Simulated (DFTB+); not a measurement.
## Run report: C₃H₉PSi, geometry relaxation (part 2 of 2)

C₃H₉PSi, SMILES P[SiH]1CCC1; GFN1-xTB, R-SCC, dispersion built in (DFTB+ 25.1). The geometry comes from this level: GFN2-xTB.

Geometry of the input (Å):
```
P  -0.9963  0.7156  2.5144
Si -0.4476  -0.5254  0.7250
C  1.3569  -0.4056  0.0940
C  0.8598  -0.1517  -1.3401
C  -0.6305  0.1291  -1.0735
H  -0.9179  1.9307  1.8572
H  -2.3555  0.6165  2.2820
H  -0.9554  -1.8893  0.9346
H  1.9883  -1.2843  0.1902
H  1.9141  0.4409  0.4910
H  0.9783  -1.0451  -1.9504
H  1.3726  0.6697  -1.8387
H  -1.3050  -0.3922  -1.7471
H  -0.8617  1.1913  -1.1387
```

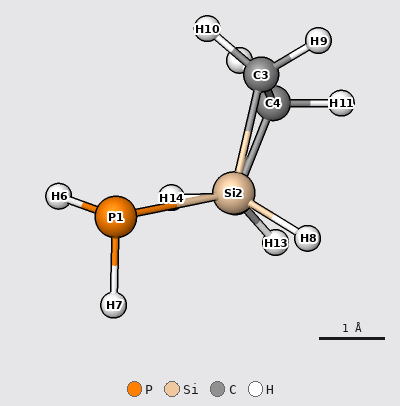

The geometry at step 6 of the log (ball-and-stick view, seen at a tilt; atoms are numbered from 1 in the order of the input).

### Output, continued
```
 iSCC Total electronic   Diff electronic      SCC error
    1   -0.15831141E+02    0.00000000E+00    0.31504554E-02
    2   -0.15831141E+02   -0.34292749E-03    0.15096911E-02
    3   -0.15831141E+02   -0.62368903E-06    0.64344595E-03
    4   -0.15831141E+02   -0.22326679E-07    0.13810009E-03
    5   -0.15831141E+02   -0.35151348E-08    0.23982671E-04
    6   -0.15831141E+02   -0.17910757E-08    0.60527742E-05

Total Energy:                      -15.6643815430 H         -426.2495 eV
Extrapolated to 0K:                -15.6643815430 H         -426.2495 eV
Total Mermin free energy:          -15.6643815430 H         -426.2495 eV
Force related energy:              -15.6643815430 H         -426.2495 eV

total energy  -1.5664382E+01 H       energy change -3.3124602E-05 H
gradient norm  4.0001198E-03 H/a0    max. gradient  1.9462096E-03 H/a0
step length    1.4359134E-02 a0      max. step      5.7056027E-03 a0

--------------------------------------------------------------------------------

***  Geometry step: 10

 iSCC Total electronic   Diff electronic      SCC error
    1   -0.15831006E+02    0.00000000E+00    0.21709101E-02
    2   -0.15831006E+02    0.13544651E-03    0.98013031E-03
    3   -0.15831006E+02   -0.34675517E-06    0.39545678E-03
    4   -0.15831006E+02   -0.15134161E-07    0.11687871E-03
    5   -0.15831006E+02   -0.66455286E-09    0.15068622E-04
    6   -0.15831006E+02   -0.15904877E-08    0.35690493E-05

Total Energy:                      -15.6644067707 H         -426.2502 eV
Extrapolated to 0K:                -15.6644067707 H         -426.2502 eV
Total Mermin free energy:          -15.6644067707 H         -426.2502 eV
Force related energy:              -15.6644067707 H         -426.2502 eV

total energy  -1.5664407E+01 H       energy change -2.5227764E-05 H
gradient norm  3.4920050E-03 H/a0    max. gradient  1.1336505E-03 H/a0
step length    1.4436918E-02 a0      max. step      5.6593655E-03 a0

--------------------------------------------------------------------------------

***  Geometry step: 11

 iSCC Total electronic   Diff electronic      SCC error
    1   -0.15830717E+02    0.00000000E+00    0.80647353E-03
    2   -0.15830717E+02    0.28926466E-03    0.59167309E-03
    3   -0.15830717E+02   -0.22885708E-07    0.17307868E-03
    4   -0.15830717E+02   -0.46754636E-08    0.70396361E-04
    5   -0.15830717E+02   -0.75662676E-09    0.21059534E-04
    6   -0.15830717E+02   -0.52306071E-09    0.55707791E-05

Total Energy:                      -15.6644252524 H         -426.2507 eV
Extrapolated to 0K:                -15.6644252524 H         -426.2507 eV
Total Mermin free energy:          -15.6644252524 H         -426.2507 eV
Force related energy:              -15.6644252524 H         -426.2507 eV

total energy  -1.5664425E+01 H       energy change -1.8481646E-05 H
gradient norm  3.0158354E-03 H/a0    max. gradient  1.1087752E-03 H/a0
step length    1.3187340E-02 a0      max. step      5.5347609E-03 a0

--------------------------------------------------------------------------------

***  Geometry step: 12

 iSCC Total electronic   Diff electronic      SCC error
    1   -0.15830525E+02    0.00000000E+00    0.14700374E-02
    2   -0.15830525E+02    0.19202517E-03    0.79849013E-03
    3   -0.15830525E+02   -0.91439516E-07    0.30116034E-03
    4   -0.15830525E+02   -0.35587249E-08    0.54953910E-04
    5   -0.15830525E+02   -0.16532553E-08    0.15928728E-04
    6   -0.15830525E+02   -0.28900793E-09    0.19871875E-05

Total Energy:                      -15.6644404955 H         -426.2511 eV
Extrapolated to 0K:                -15.6644404955 H         -426.2511 eV
Total Mermin free energy:          -15.6644404955 H         -426.2511 eV
Force related energy:              -15.6644404955 H         -426.2511 eV

total energy  -1.5664440E+01 H       energy change -1.5243120E-05 H
gradient norm  2.7688804E-03 H/a0    max. gradient  8.2459822E-04 H/a0
step length    1.2726868E-02 a0      max. step      4.6025196E-03 a0

Geometry converged

--------------------------------------------------------------------------------
--------------------------------------------------------------------------------
Pre-SCC initialisation                 +       0.05 ( 17.1%)       0.05 ( 11.4%)
SCC                                    +       0.14 ( 48.2%)       0.28 ( 65.4%)
Post-SCC processing                    +       0.10 ( 34.3%)       0.10 ( 23.0%)
--------------------------------------------------------------------------------
Missing                                +       0.00 (  0.5%)       0.00 (  0.2%)
Total                                  =       0.29 (100.0%)       0.42 (100.0%)
--------------------------------------------------------------------------------
```

### Trajectory as extended XYZ (Å, eV, eV/Å), 13 frames, from step=0 to step=12
```
14
Properties=species:S:1:pos:R:3 step=0 energy=-426.14819
P    -0.9963    0.7156    2.5144
Si   -0.4476   -0.5254    0.7250
C     1.3569   -0.4056    0.0940
C     0.8598   -0.1517   -1.3401
C    -0.6305    0.1291   -1.0735
H    -0.9179    1.9307    1.8572
H    -2.3555    0.6165    2.2820
H    -0.9554   -1.8893    0.9346
H     1.9883   -1.2843    0.1902
H     1.9141    0.4409    0.4910
H     0.9783   -1.0451   -1.9504
H     1.3726    0.6697   -1.8387
H    -1.3050   -0.3922   -1.7471
H    -0.8617    1.1913   -1.1387
14
Properties=species:S:1:pos:R:3 step=1 energy=-426.17715
P    -0.9933    0.7112    2.5134
Si   -0.4511   -0.5222    0.7316
C     1.3593   -0.4098    0.1018
C     0.8607   -0.1522   -1.3424
C    -0.6390    0.1280   -1.0726
H    -0.9172    1.9332    1.8559
H    -2.3590    0.6162    2.2823
H    -0.9540   -1.8881    0.9333
H     1.9928   -1.2853    0.1888
H     1.9171    0.4426    0.4906
H     0.9786   -1.0464   -1.9516
H     1.3730    0.6709   -1.8388
H    -1.3059   -0.3917   -1.7515
H    -0.8620    1.1936   -1.1409
14
Properties=species:S:1:pos:R:3 step=2 energy=-426.21237
P    -0.9878    0.7019    2.5114
Si   -0.4594   -0.5135    0.7469
C     1.3624   -0.4184    0.1202
C     0.8593   -0.1545   -1.3418
C    -0.6577    0.1259   -1.0684
H    -0.9148    1.9386    1.8533
H    -2.3671    0.6152    2.2836
H    -0.9495   -1.8843    0.9293
H     2.0084   -1.2899    0.1848
H     1.9263    0.4463    0.4895
H     0.9797   -1.0502   -1.9554
H     1.3740    0.6745   -1.8386
H    -1.3105   -0.3911   -1.7666
H    -0.8634    1.1997   -1.1480
14
Properties=species:S:1:pos:R:3 step=3 energy=-426.21939
P    -0.9884    0.7016    2.5119
Si   -0.4612   -0.5110    0.7494
C     1.3629   -0.4205    0.1250
C     0.8570   -0.1559   -1.3383
C    -0.6625    0.1254   -1.0672
H    -0.9134    1.9391    1.8531
H    -2.3690    0.6147    2.2849
H    -0.9473   -1.8825    0.9274
H     2.0158   -1.2916    0.1834
H     1.9301    0.4463    0.4888
H     0.9799   -1.0510   -1.9563
H     1.3733    0.6747   -1.8371
H    -1.3128   -0.3904   -1.7735
H    -0.8644    1.2009   -1.1516
14
Properties=species:S:1:pos:R:3 step=4 energy=-426.23202
P    -0.9931    0.7047    2.5149
Si   -0.4635   -0.5064    0.7511
C     1.3647   -0.4247    0.1333
C     0.8506   -0.1596   -1.3282
C    -0.6713    0.1244   -1.0661
H    -0.9097    1.9386    1.8539
H    -2.3721    0.6136    2.2888
H    -0.9417   -1.8780    0.9224
H     2.0329   -1.2936    0.1802
H     1.9391    0.4443    0.4867
H     0.9799   -1.0511   -1.9567
H     1.3692    0.6727   -1.8306
H    -1.3177   -0.3870   -1.7892
H    -0.8673    1.2022   -1.1606
14
Properties=species:S:1:pos:R:3 step=5 energy=-426.23955
P    -0.9984    0.7092    2.5185
Si   -0.4635   -0.5035    0.7498
C     1.3670   -0.4278    0.1368
C     0.8459   -0.1626   -1.3208
C    -0.6762    0.1235   -1.0677
H    -0.9069    1.9373    1.8552
H    -2.3739    0.6129    2.2924
H    -0.9372   -1.8749    0.9184
H     2.0446   -1.2929    0.1780
H     1.9456    0.4409    0.4849
H     0.9791   -1.0496   -1.9549
H     1.3641    0.6691   -1.8231
H    -1.3202   -0.3830   -1.7997
H    -0.8699    1.2014   -1.1679
14
Properties=species:S:1:pos:R:3 step=6 energy=-426.24514
P    -1.0034    0.7135    2.5225
Si   -0.4622   -0.5008    0.7473
C     1.3700   -0.4304    0.1372
C     0.8423   -0.1655   -1.3155
C    -0.6788    0.1225   -1.0712
H    -0.9045    1.9361    1.8566
H    -2.3757    0.6129    2.2959
H    -0.9332   -1.8726    0.9146
H     2.0532   -1.2899    0.1763
H     1.9509    0.4362    0.4831
H     0.9775   -1.0474   -1.9512
H     1.3578    0.6644   -1.8139
H    -1.3212   -0.3782   -1.8072
H    -0.8725    1.1992   -1.1746
14
Properties=species:S:1:pos:R:3 step=7 energy=-426.24742
P    -1.0049    0.7144    2.5244
Si   -0.4609   -0.4991    0.7463
C     1.3716   -0.4315    0.1357
C     0.8414   -0.1670   -1.3147
C    -0.6787    0.1219   -1.0738
H    -0.9038    1.9361    1.8574
H    -2.3773    0.6134    2.2977
H    -0.9312   -1.8722    0.9126
H     2.0553   -1.2871    0.1757
H     1.9530    0.4332    0.4822
H     0.9759   -1.0466   -1.9482
H     1.3541    0.6623   -1.8082
H    -1.3204   -0.3753   -1.8091
H    -0.8738    1.1973   -1.1780
14
Properties=species:S:1:pos:R:3 step=8 energy=-426.24863
P    -1.0046    0.7134    2.5251
Si   -0.4598   -0.4978    0.7463
C     1.3720   -0.4318    0.1343
C     0.8413   -0.1678   -1.3153
C    -0.6779    0.1215   -1.0751
H    -0.9038    1.9369    1.8578
H    -2.3791    0.6144    2.2988
H    -0.9300   -1.8723    0.9112
H     2.0553   -1.2851    0.1754
H     1.9540    0.4314    0.4816
H     0.9746   -1.0473   -1.9461
H     1.3522    0.6623   -1.8045
H    -1.3193   -0.3738   -1.8094
H    -0.8745    1.1959   -1.1800
14
Properties=species:S:1:pos:R:3 step=9 energy=-426.24954
P    -1.0038    0.7115    2.5252
Si   -0.4590   -0.4965    0.7470
C     1.3717   -0.4316    0.1332
C     0.8413   -0.1684   -1.3160
C    -0.6770    0.1212   -1.0755
H    -0.9042    1.9379    1.8584
H    -2.3810    0.6158    2.2999
H    -0.9287   -1.8724    0.9096
H     2.0550   -1.2837    0.1750
H     1.9550    0.4299    0.4809
H     0.9732   -1.0494   -1.9445
H     1.3510    0.6636   -1.8015
H    -1.3181   -0.3729   -1.8096
H    -0.8750    1.1949   -1.1822
14
Properties=species:S:1:pos:R:3 step=10 energy=-426.25022
P    -1.0033    0.7098    2.5250
Si   -0.4584   -0.4956    0.7477
C     1.3710   -0.4312    0.1327
C     0.8412   -0.1690   -1.3165
C    -0.6764    0.1211   -1.0752
H    -0.9046    1.9387    1.8595
H    -2.3826    0.6174    2.3013
H    -0.9270   -1.8723    0.9077
H     2.0547   -1.2830    0.1744
H     1.9563    0.4290    0.4801
H     0.9718   -1.0524   -1.9432
H     1.3504    0.6659   -1.7990
H    -1.3171   -0.3727   -1.8101
H    -0.8754    1.1943   -1.1845
14
Properties=species:S:1:pos:R:3 step=11 energy=-426.25073
P    -1.0037    0.7088    2.5248
Si   -0.4582   -0.4952    0.7480
C     1.3704   -0.4307    0.1328
C     0.8410   -0.1694   -1.3165
C    -0.6763    0.1211   -1.0746
H    -0.9051    1.9389    1.8610
H    -2.3836    0.6190    2.3028
H    -0.9252   -1.8720    0.9058
H     2.0545   -1.2831    0.1738
H     1.9577    0.4285    0.4792
H     0.9705   -1.0553   -1.9423
H     1.3502    0.6682   -1.7971
H    -1.3163   -0.3730   -1.8108
H    -0.8756    1.1940   -1.1869
14
Properties=species:S:1:pos:R:3 step=12 energy=-426.25114
P    -1.0047    0.7086    2.5246
Si   -0.4582   -0.4951    0.7477
C     1.3702   -0.4303    0.1332
C     0.8409   -0.1697   -1.3164
C    -0.6766    0.1212   -1.0741
H    -0.9055    1.9387    1.8630
H    -2.3840    0.6208    2.3046
H    -0.9232   -1.8717    0.9037
H     2.0541   -1.2836    0.1733
H     1.9591    0.4285    0.4781
H     0.9695   -1.0578   -1.9415
H     1.3500    0.6702   -1.7956
H    -1.3155   -0.3738   -1.8114
H    -0.8755    1.1940   -1.1892
```

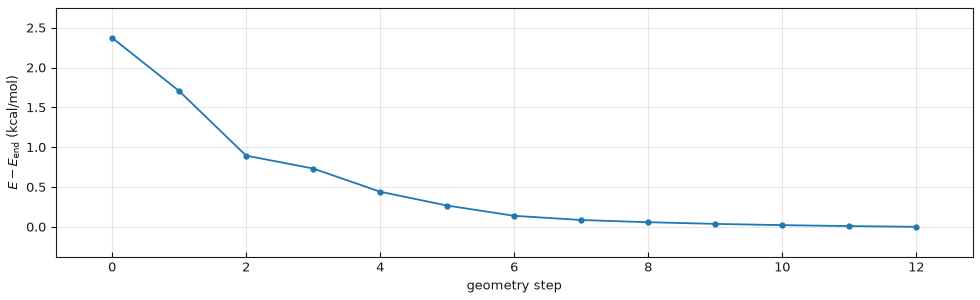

Progress of the relaxation, step by step (steps are counted from 0).

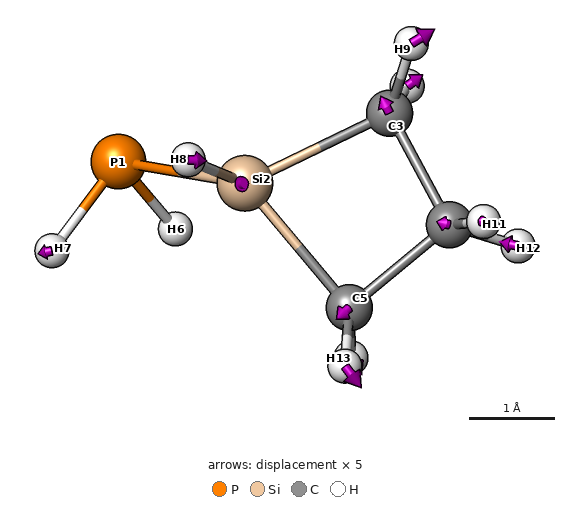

The starting structure with the displacements as pink arrows, magnified 5 times (ball-and-stick view, seen at a tilt). The two geometries are laid on each other by the best rigid fit. The largest moves after the best rigid fit, 0.068 Å, are those of H9 and H13. By element the largest moves are H 0.068 Å, C 0.048 Å, Si 0.039 Å, P 0.015 Å. Among the contacts that change: P1–Si2 2.246 → 2.215 Å, C3–C4 1.539 → 1.565 Å, C4–C5 1.540 → 1.564 Å, P1–H6 1.384 → 1.400 Å. Among the angles that change: Si2–C5–H13 118.4° → 123.8°, C3–Si2–H8 115.5° → 111.5°, C5–Si2–H8 114.6° → 111.4°. After 12 geometry steps the energy has fallen by 2.37 kcal/mol. (Atoms are counted from 1 in the order of the input.)

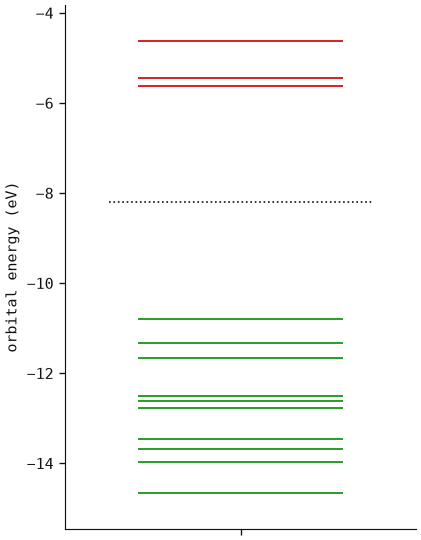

Orbital energies near the frontier; the dotted line parts filled from empty levels, and levels within 0.02 eV of each other stand side by side. Highest filled −10.79 eV, lowest empty −5.63 eV, 5.16 eV apart.

### Summary

| quantity | value |
| --- | --- |
| outcome | converged |
| Mermin free energy | −15.664440 hartree |
| basis functions | 48 |
| largest force | 0.050 eV/Å |
| HOMO | −10.79 eV |
| LUMO | −5.63 eV |
| dipole moment | 1.14 D |
| hardware | 1 thread of Intel Xeon (Sapphire Rapids), 32 GiB of memory available, shared host |
| peak memory | 0.071 GiB |

### Remarks

Settings noted for this run: optimiser.

The DFTB+ run behind this (14 atoms in its input) took 0.48 s (wall time) on one thread of Intel Xeon Platinum 8488C (Sapphire Rapids). Launch command: `dftb+ > run.log`. The machine was shared with other jobs, which can slow a run.
